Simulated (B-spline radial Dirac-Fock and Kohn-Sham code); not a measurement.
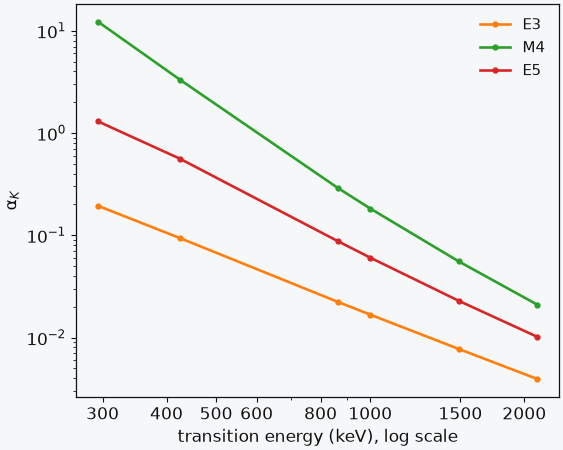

K-shell internal conversion coefficients against transition energy, at the marked points and joined by straight lines (also across edges). The figure is for thorium (Z = 90). Method: a Dirac–Hartree–Slater potential of the neutral atom, no hole, surface-current nucleus (computed with a B-spline radial code).

> How do the multipoles rank at 425 keV?

M4 (3.32), E5 (0.560), E3 (0.0938).
